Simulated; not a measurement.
## Run report: CH$_{4}$F$_{2}$Si, molecular dynamics (part 1 of 5)

CH$_{4}$F$_{2}$Si, computed with RKS BHLYP-D4/def2-SVP.

It belongs to a series of runs on one base structure; here: dynamics from the start. Figures and captions count atoms from 1; the log counts them from 0 in places.

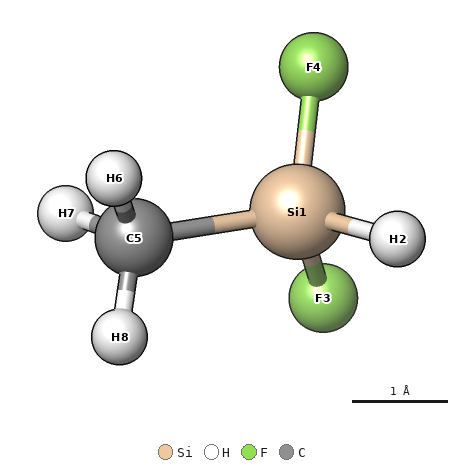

Figure 1. The input geometry (ball-and-stick view, seen at a tilt; atoms are numbered from 1 in the order of the input). Bond lengths as drawn: C–H 1.09 Å, C–Si 1.84 Å, F–Si 1.61 Å and H–Si 1.47 Å.

Input file:
```yaml
crystal:
  periodic: [false, false, false]
  atoms:
    - { symbol: Si, position_ang: [-0.009219, -0.039183, 0.023393] }
    - { symbol: H, position_ang: [0.381631, -0.109715, 1.43689] }
    - { symbol: F, position_ang: [1.316018, 0.234092, -0.841853] }
    - { symbol: F, position_ang: [-0.945088, 1.252311, -0.165752] }
    - { symbol: C, position_ang: [-0.873885, -1.528893, -0.62534] }
    - { symbol: H, position_ang: [-1.789157, -1.723717, -0.059131] }
    - { symbol: H, position_ang: [-1.144467, -1.387138, -1.675467] }
    - { symbol: H, position_ang: [-0.232332, -2.411758, -0.55304] }
basis:
  gaussian: { orbitals: def2-SVP }
hamiltonian:
  xc: { name: BHLYP }
  dispersion: d4
md:
  timestep: 1.0
  n_steps: 150
  ensemble: nvt_langevin
  temperature: 700.0
  initial_velocities: maxwell_boltzmann
  seed: 501795
  friction: 0.05
```

Launch command:
```bash
dft run input.yaml --threads 1 --pin off --max-ram 2048MiB --backend cpu --events-out ev --progress --plain --runs-dir out
```

The program's output:
```
Engine: dft, x86_64-unknown-linux-gnu
Functional definition: BHLYP
  parameter a = 0.5
  exchange = (1 - a)*b88_x + a*exact_x
  correlation = lyp_c
821 factors; integrals over basis functions are off by at most 5.0e-4 eV
mean field evaluation 1: about -14402.9139 eV, gradient 4.7e1 eV
mean field evaluation 2: about -14403.6173 eV, gradient 4.4e1 eV
mean field evaluation 4: about -14407.0050 eV, gradient 1.1e0 eV
mean field evaluation 8: about -14407.0223 eV, gradient 2.9e-3 eV
mean field -14407.02226020 eV, -529.4483026319 hartree, gradient 4.1e-5 eV, S^2 0.000000; 0 other end points of the search recorded, 0 dependent functions left out
the calculation of the forces begins
reference -14407.02240636 eV, -529.4483080031 hartree; 21, 21 occupied and 59, 59 virtual orbitals, 821 factors
md step     0: t =     0.00 fs  T =   612.5 K  F+E_penalty+E_count = -14407.16968685 eV  E_kin = 0.633374 eV  (23 SCF iters)
these checks for a lower state are left out or cut short: starts, cluster_reference, orbital_swaps, neighbouring_geometries, increment
821 factors; integrals over basis functions are off by at most 5.6e-4 eV
mean field evaluation 16: about -14406.9180 eV, gradient 1.4e-1 eV
mean field -14406.91799236 eV, -529.4444708595 hartree, gradient 2.1e-5 eV, S^2 0.000000; 0 other end points of the search recorded, 0 dependent functions left out
the calculation of the forces begins
reference -14406.91813851 eV, -529.4444762302 hartree; 21, 21 occupied and 59, 59 virtual orbitals, 821 factors
md step     1: t =     1.00 fs  T =   579.3 K  F+E_penalty+E_count = -14407.06576914 eV  E_kin = 0.599011 eV  (28 SCF iters, 3 dispersion substeps)
[... from here on the SCF iterations and repeated set-up lines of each step are left out, up to the last step ...]
md step     2: t =     2.00 fs  T =   392.6 K  F+E_penalty+E_count = -14406.87298521 eV  E_kin = 0.406024 eV  (29 SCF iters, 3 dispersion substeps)
md step     3: t =     3.00 fs  T =   386.7 K  F+E_penalty+E_count = -14406.75061882 eV  E_kin = 0.399924 eV  (29 SCF iters, 3 dispersion substeps)
md step     4: t =     4.00 fs  T =   346.5 K  F+E_penalty+E_count = -14406.74598122 eV  E_kin = 0.358311 eV  (29 SCF iters, 3 dispersion substeps)
md step     5: t =     5.00 fs  T =   460.0 K  F+E_penalty+E_count = -14406.78899792 eV  E_kin = 0.475706 eV  (27 SCF iters, 3 dispersion substeps)
md step     6: t =     6.00 fs  T =   453.1 K  F+E_penalty+E_count = -14406.77111207 eV  E_kin = 0.468554 eV  (28 SCF iters, 3 dispersion substeps)
md step     7: t =     7.00 fs  T =   305.6 K  F+E_penalty+E_count = -14406.61148976 eV  E_kin = 0.316060 eV  (28 SCF iters, 3 dispersion substeps)
md step     8: t =     8.00 fs  T =   337.6 K  F+E_penalty+E_count = -14406.52490970 eV  E_kin = 0.349149 eV  (29 SCF iters, 3 dispersion substeps)
md step     9: t =     9.00 fs  T =   505.8 K  F+E_penalty+E_count = -14406.65844135 eV  E_kin = 0.522992 eV  (29 SCF iters, 3 dispersion substeps)
md step    10: t =    10.00 fs  T =   596.6 K  F+E_penalty+E_count = -14406.79577056 eV  E_kin = 0.616980 eV  (29 SCF iters, 3 dispersion substeps)
md step    11: t =    11.00 fs  T =   574.4 K  F+E_penalty+E_count = -14406.78291109 eV  E_kin = 0.593995 eV  (29 SCF iters, 3 dispersion substeps)
md step    12: t =    12.00 fs  T =   524.6 K  F+E_penalty+E_count = -14406.71419741 eV  E_kin = 0.542496 eV  (29 SCF iters, 3 dispersion substeps)
md step    13: t =    13.00 fs  T =   468.5 K  F+E_penalty+E_count = -14406.70785229 eV  E_kin = 0.484445 eV  (29 SCF iters, 3 dispersion substeps)
md step    14: t =    14.00 fs  T =   499.1 K  F+E_penalty+E_count = -14406.74274647 eV  E_kin = 0.516128 eV  (28 SCF iters, 3 dispersion substeps)
md step    15: t =    15.00 fs  T =   532.9 K  F+E_penalty+E_count = -14406.77531293 eV  E_kin = 0.551084 eV  (29 SCF iters, 3 dispersion substeps)
md step    16: t =    16.00 fs  T =   632.2 K  F+E_penalty+E_count = -14406.79100670 eV  E_kin = 0.653699 eV  (25 SCF iters, 3 dispersion substeps)
md step    17: t =    17.00 fs  T =   615.6 K  F+E_penalty+E_count = -14406.74721691 eV  E_kin = 0.636608 eV  (29 SCF iters, 3 dispersion substeps)
md step    18: t =    18.00 fs  T =   594.5 K  F+E_penalty+E_count = -14406.62511538 eV  E_kin = 0.614716 eV  (29 SCF iters, 3 dispersion substeps)
md step    19: t =    19.00 fs  T =   492.4 K  F+E_penalty+E_count = -14406.51450855 eV  E_kin = 0.509161 eV  (29 SCF iters, 3 dispersion substeps)
md step    20: t =    20.00 fs  T =   574.4 K  F+E_penalty+E_count = -14406.61208618 eV  E_kin = 0.593930 eV  (29 SCF iters, 3 dispersion substeps)
md step    21: t =    21.00 fs  T =   749.6 K  F+E_penalty+E_count = -14406.83589708 eV  E_kin = 0.775119 eV  (28 SCF iters, 3 dispersion substeps)
md step    22: t =    22.00 fs  T =   843.0 K  F+E_penalty+E_count = -14406.92154643 eV  E_kin = 0.871747 eV  (28 SCF iters, 3 dispersion substeps)
md step    23: t =    23.00 fs  T =   807.3 K  F+E_penalty+E_count = -14406.92122729 eV  E_kin = 0.834777 eV  (30 SCF iters, 3 dispersion substeps)
md step    24: t =    24.00 fs  T =   891.7 K  F+E_penalty+E_count = -14406.88784320 eV  E_kin = 0.922094 eV  (28 SCF iters, 3 dispersion substeps)
md step    25: t =    25.00 fs  T =   698.5 K  F+E_penalty+E_count = -14406.82320719 eV  E_kin = 0.722315 eV  (28 SCF iters, 3 dispersion substeps)
md step    26: t =    26.00 fs  T =   570.1 K  F+E_penalty+E_count = -14406.77279474 eV  E_kin = 0.589564 eV  (28 SCF iters, 3 dispersion substeps)
md step    27: t =    27.00 fs  T =   515.2 K  F+E_penalty+E_count = -14406.76894076 eV  E_kin = 0.532783 eV  (28 SCF iters, 3 dispersion substeps)
md step    28: t =    28.00 fs  T =   596.5 K  F+E_penalty+E_count = -14406.77413618 eV  E_kin = 0.616783 eV  (28 SCF iters, 3 dispersion substeps)
md step    29: t =    29.00 fs  T =   443.3 K  F+E_penalty+E_count = -14406.72975194 eV  E_kin = 0.458399 eV  (29 SCF iters, 3 dispersion substeps)
md step    30: t =    30.00 fs  T =   377.7 K  F+E_penalty+E_count = -14406.63996988 eV  E_kin = 0.390555 eV  (30 SCF iters, 3 dispersion substeps)
md step    31: t =    31.00 fs  T =   398.4 K  F+E_penalty+E_count = -14406.56360217 eV  E_kin = 0.411934 eV  (29 SCF iters, 3 dispersion substeps)
md step    32: t =    32.00 fs  T =   398.9 K  F+E_penalty+E_count = -14406.55553672 eV  E_kin = 0.412467 eV  (29 SCF iters, 3 dispersion substeps)
md step    33: t =    33.00 fs  T =   506.2 K  F+E_penalty+E_count = -14406.62148537 eV  E_kin = 0.523464 eV  (29 SCF iters, 3 dispersion substeps)
md step    34: t =    34.00 fs  T =   565.2 K  F+E_penalty+E_count = -14406.72792832 eV  E_kin = 0.584464 eV  (26 SCF iters, 3 dispersion substeps)
md step    35: t =    35.00 fs  T =   587.0 K  F+E_penalty+E_count = -14406.80851028 eV  E_kin = 0.607057 eV  (29 SCF iters, 3 dispersion substeps)
md step    36: t =    36.00 fs  T =   660.6 K  F+E_penalty+E_count = -14406.84836138 eV  E_kin = 0.683135 eV  (29 SCF iters, 3 dispersion substeps)
md step    37: t =    37.00 fs  T =   723.4 K  F+E_penalty+E_count = -14406.85939680 eV  E_kin = 0.748025 eV  (29 SCF iters, 3 dispersion substeps)
md step    38: t =    38.00 fs  T =   675.8 K  F+E_penalty+E_count = -14406.84035423 eV  E_kin = 0.698854 eV  (29 SCF iters, 3 dispersion substeps)
md step    39: t =    39.00 fs  T =   624.7 K  F+E_penalty+E_count = -14406.81499768 eV  E_kin = 0.646034 eV  (29 SCF iters, 3 dispersion substeps)
md step    40: t =    40.00 fs  T =   649.1 K  F+E_penalty+E_count = -14406.81167759 eV  E_kin = 0.671249 eV  (29 SCF iters, 3 dispersion substeps)
md step    41: t =    41.00 fs  T =   667.1 K  F+E_penalty+E_count = -14406.81121220 eV  E_kin = 0.689797 eV  (29 SCF iters, 3 dispersion substeps)
md step    42: t =    42.00 fs  T =   782.2 K  F+E_penalty+E_count = -14406.78047348 eV  E_kin = 0.808860 eV  (29 SCF iters, 3 dispersion substeps)
md step    43: t =    43.00 fs  T =   633.6 K  F+E_penalty+E_count = -14406.73514306 eV  E_kin = 0.655239 eV  (29 SCF iters, 3 dispersion substeps)
md step    44: t =    44.00 fs  T =   601.5 K  F+E_penalty+E_count = -14406.68908181 eV  E_kin = 0.621999 eV  (29 SCF iters, 3 dispersion substeps)
md step    45: t =    45.00 fs  T =   535.8 K  F+E_penalty+E_count = -14406.62593138 eV  E_kin = 0.554064 eV  (29 SCF iters, 3 dispersion substeps)
md step    46: t =    46.00 fs  T =   437.1 K  F+E_penalty+E_count = -14406.58384095 eV  E_kin = 0.452006 eV  (28 SCF iters, 3 dispersion substeps)
md step    47: t =    47.00 fs  T =   460.5 K  F+E_penalty+E_count = -14406.57760998 eV  E_kin = 0.476179 eV  (29 SCF iters, 3 dispersion substeps)
md step    48: t =    48.00 fs  T =   552.6 K  F+E_penalty+E_count = -14406.61501795 eV  E_kin = 0.571477 eV  (29 SCF iters, 3 dispersion substeps)
md step    49: t =    49.00 fs  T =   592.2 K  F+E_penalty+E_count = -14406.67836268 eV  E_kin = 0.612393 eV  (29 SCF iters, 3 dispersion substeps)
md step    50: t =    50.00 fs  T =   691.0 K  F+E_penalty+E_count = -14406.72547946 eV  E_kin = 0.714569 eV  (29 SCF iters, 3 dispersion substeps)
md step    51: t =    51.00 fs  T =   610.8 K  F+E_penalty+E_count = -14406.74048401 eV  E_kin = 0.631609 eV  (29 SCF iters, 3 dispersion substeps)
md step    52: t =    52.00 fs  T =   520.0 K  F+E_penalty+E_count = -14406.72414084 eV  E_kin = 0.537709 eV  (25 SCF iters, 3 dispersion substeps)
md step    53: t =    53.00 fs  T =   419.2 K  F+E_penalty+E_count = -14406.71498164 eV  E_kin = 0.433481 eV  (29 SCF iters, 3 dispersion substeps)
md step    54: t =    54.00 fs  T =   444.0 K  F+E_penalty+E_count = -14406.72167472 eV  E_kin = 0.459151 eV  (29 SCF iters, 3 dispersion substeps)
md step    55: t =    55.00 fs  T =   375.0 K  F+E_penalty+E_count = -14406.67419554 eV  E_kin = 0.387757 eV  (29 SCF iters, 3 dispersion substeps)
md step    56: t =    56.00 fs  T =   277.5 K  F+E_penalty+E_count = -14406.60146074 eV  E_kin = 0.286944 eV  (29 SCF iters, 3 dispersion substeps)
md step    57: t =    57.00 fs  T =   275.0 K  F+E_penalty+E_count = -14406.59150089 eV  E_kin = 0.284398 eV  (30 SCF iters, 3 dispersion substeps)
md step    58: t =    58.00 fs  T =   394.6 K  F+E_penalty+E_count = -14406.64845712 eV  E_kin = 0.408026 eV  (29 SCF iters, 3 dispersion substeps)
md step    59: t =    59.00 fs  T =   403.9 K  F+E_penalty+E_count = -14406.70116916 eV  E_kin = 0.417681 eV  (29 SCF iters, 3 dispersion substeps)
md step    60: t =    60.00 fs  T =   417.6 K  F+E_penalty+E_count = -14406.70351313 eV  E_kin = 0.431784 eV  (29 SCF iters, 3 dispersion substeps)
md step    61: t =    61.00 fs  T =   388.8 K  F+E_penalty+E_count = -14406.66079152 eV  E_kin = 0.402039 eV  (29 SCF iters, 3 dispersion substeps)
md step    62: t =    62.00 fs  T =   274.9 K  F+E_penalty+E_count = -14406.63462696 eV  E_kin = 0.284280 eV  (30 SCF iters, 3 dispersion substeps)
md step    63: t =    63.00 fs  T =   331.5 K  F+E_penalty+E_count = -14406.70269756 eV  E_kin = 0.342757 eV  (30 SCF iters, 3 dispersion substeps)
md step    64: t =    64.00 fs  T =   365.6 K  F+E_penalty+E_count = -14406.78947871 eV  E_kin = 0.378029 eV  (29 SCF iters, 3 dispersion substeps)
md step    65: t =    65.00 fs  T =   344.5 K  F+E_penalty+E_count = -14406.81373230 eV  E_kin = 0.356270 eV  (29 SCF iters, 3 dispersion substeps)
md step    66: t =    66.00 fs  T =   305.9 K  F+E_penalty+E_count = -14406.77999826 eV  E_kin = 0.316320 eV  (29 SCF iters, 3 dispersion substeps)
md step    67: t =    67.00 fs  T =   279.3 K  F+E_penalty+E_count = -14406.76738111 eV  E_kin = 0.288776 eV  (28 SCF iters, 3 dispersion substeps)
md step    68: t =    68.00 fs  T =   291.3 K  F+E_penalty+E_count = -14406.81040788 eV  E_kin = 0.301177 eV  (28 SCF iters, 3 dispersion substeps)
md step    69: t =    69.00 fs  T =   392.8 K  F+E_penalty+E_count = -14406.84156042 eV  E_kin = 0.406179 eV  (28 SCF iters, 3 dispersion substeps)
md step    70: t =    70.00 fs  T =   395.5 K  F+E_penalty+E_count = -14406.78345987 eV  E_kin = 0.408945 eV  (25 SCF iters, 3 dispersion substeps)
md step    71: t =    71.00 fs  T =   412.5 K  F+E_penalty+E_count = -14406.66079317 eV  E_kin = 0.426581 eV  (29 SCF iters, 3 dispersion substeps)
md step    72: t =    72.00 fs  T =   473.6 K  F+E_penalty+E_count = -14406.59527664 eV  E_kin = 0.489777 eV  (28 SCF iters, 3 dispersion substeps)
md step    73: t =    73.00 fs  T =   723.5 K  F+E_penalty+E_count = -14406.69225988 eV  E_kin = 0.748106 eV  (29 SCF iters, 3 dispersion substeps)
md step    74: t =    74.00 fs  T =   896.2 K  F+E_penalty+E_count = -14406.77729547 eV  E_kin = 0.926736 eV  (29 SCF iters, 3 dispersion substeps)
md step    75: t =    75.00 fs  T =   757.7 K  F+E_penalty+E_count = -14406.70894590 eV  E_kin = 0.783527 eV  (29 SCF iters, 3 dispersion substeps)
md step    76: t =    76.00 fs  T =   665.7 K  F+E_penalty+E_count = -14406.57688581 eV  E_kin = 0.688393 eV  (29 SCF iters, 3 dispersion substeps)
md step    77: t =    77.00 fs  T =   590.5 K  F+E_penalty+E_count = -14406.49236403 eV  E_kin = 0.610605 eV  (29 SCF iters, 3 dispersion substeps)
md step    78: t =    78.00 fs  T =   516.4 K  F+E_penalty+E_count = -14406.51382938 eV  E_kin = 0.533984 eV  (29 SCF iters, 3 dispersion substeps)
md step    79: t =    79.00 fs  T =   551.1 K  F+E_penalty+E_count = -14406.61583770 eV  E_kin = 0.569906 eV  (29 SCF iters, 3 dispersion substeps)
md step    80: t =    80.00 fs  T =   665.6 K  F+E_penalty+E_count = -14406.71362808 eV  E_kin = 0.688297 eV  (29 SCF iters, 3 dispersion substeps)
md step    81: t =    81.00 fs  T =   534.8 K  F+E_penalty+E_count = -14406.74093039 eV  E_kin = 0.553020 eV  (29 SCF iters, 3 dispersion substeps)
md step    82: t =    82.00 fs  T =   441.7 K  F+E_penalty+E_count = -14406.68613058 eV  E_kin = 0.456705 eV  (29 SCF iters, 3 dispersion substeps)
md step    83: t =    83.00 fs  T =   433.2 K  F+E_penalty+E_count = -14406.65503426 eV  E_kin = 0.447942 eV  (29 SCF iters, 3 dispersion substeps)
md step    84: t =    84.00 fs  T =   563.0 K  F+E_penalty+E_count = -14406.75659230 eV  E_kin = 0.582192 eV  (29 SCF iters, 3 dispersion substeps)
md step    85: t =    85.00 fs  T =   636.1 K  F+E_penalty+E_count = -14406.86157910 eV  E_kin = 0.657733 eV  (29 SCF iters, 3 dispersion substeps)
md step    86: t =    86.00 fs  T =   593.5 K  F+E_penalty+E_count = -14406.86774429 eV  E_kin = 0.613778 eV  (29 SCF iters, 3 dispersion substeps)
md step    87: t =    87.00 fs  T =   409.2 K  F+E_penalty+E_count = -14406.81493843 eV  E_kin = 0.423148 eV  (29 SCF iters, 3 dispersion substeps)
md step    88: t =    88.00 fs  T =   545.1 K  F+E_penalty+E_count = -14406.79482078 eV  E_kin = 0.563713 eV  (25 SCF iters, 3 dispersion substeps)
md step    89: t =    89.00 fs  T =   582.3 K  F+E_penalty+E_count = -14406.80348525 eV  E_kin = 0.602158 eV  (29 SCF iters, 3 dispersion substeps)
md step    90: t =    90.00 fs  T =   618.0 K  F+E_penalty+E_count = -14406.81869868 eV  E_kin = 0.639048 eV  (29 SCF iters, 3 dispersion substeps)
md step    91: t =    91.00 fs  T =   536.8 K  F+E_penalty+E_count = -14406.79744302 eV  E_kin = 0.555095 eV  (29 SCF iters, 3 dispersion substeps)
md step    92: t =    92.00 fs  T =   546.2 K  F+E_penalty+E_count = -14406.72487621 eV  E_kin = 0.564802 eV  (29 SCF iters, 3 dispersion substeps)
md step    93: t =    93.00 fs  T =   537.0 K  F+E_penalty+E_count = -14406.70974780 eV  E_kin = 0.555295 eV  (29 SCF iters, 3 dispersion substeps)
md step    94: t =    94.00 fs  T =   732.0 K  F+E_penalty+E_count = -14406.76890977 eV  E_kin = 0.756948 eV  (30 SCF iters, 3 dispersion substeps)
md step    95: t =    95.00 fs  T =   795.6 K  F+E_penalty+E_count = -14406.80526381 eV  E_kin = 0.822717 eV  (29 SCF iters, 3 dispersion substeps)
md step    96: t =    96.00 fs  T =   856.8 K  F+E_penalty+E_count = -14406.76404951 eV  E_kin = 0.885994 eV  (29 SCF iters, 3 dispersion substeps)
md step    97: t =    97.00 fs  T =   779.1 K  F+E_penalty+E_count = -14406.69100954 eV  E_kin = 0.805681 eV  (29 SCF iters, 3 dispersion substeps)
md step    98: t =    98.00 fs  T =   717.6 K  F+E_penalty+E_count = -14406.65221476 eV  E_kin = 0.742029 eV  (29 SCF iters, 3 dispersion substeps)
md step    99: t =    99.00 fs  T =   739.8 K  F+E_penalty+E_count = -14406.68813139 eV  E_kin = 0.764988 eV  (29 SCF iters, 3 dispersion substeps)
md step   100: t =   100.00 fs  T =   827.2 K  F+E_penalty+E_count = -14406.75088162 eV  E_kin = 0.855364 eV  (29 SCF iters, 3 dispersion substeps)
md step   101: t =   101.00 fs  T =   756.1 K  F+E_penalty+E_count = -14406.77335330 eV  E_kin = 0.781900 eV  (29 SCF iters, 3 dispersion substeps)
md step   102: t =   102.00 fs  T =   801.9 K  F+E_penalty+E_count = -14406.76382958 eV  E_kin = 0.829266 eV  (29 SCF iters, 3 dispersion substeps)
md step   103: t =   103.00 fs  T =   655.5 K  F+E_penalty+E_count = -14406.77959250 eV  E_kin = 0.677852 eV  (29 SCF iters, 3 dispersion substeps)
md step   104: t =   104.00 fs  T =   614.5 K  F+E_penalty+E_count = -14406.82177460 eV  E_kin = 0.635485 eV  (29 SCF iters, 3 dispersion substeps)
md step   105: t =   105.00 fs  T =   676.7 K  F+E_penalty+E_count = -14406.81845011 eV  E_kin = 0.699755 eV  (29 SCF iters, 3 dispersion substeps)
md step   106: t =   106.00 fs  T =   718.8 K  F+E_penalty+E_count = -14406.75381897 eV  E_kin = 0.743258 eV  (26 SCF iters, 3 dispersion substeps)
```

The BHLYP-D4/def2-SVP dynamics run behind this (8 atoms in its input) took 8.1 min (wall time) on one thread of Intel Xeon Platinum 8259CL (Skylake/Cascade Lake), with a peak memory of 0.16 GiB. The host was shared with other jobs. The program was a development build.
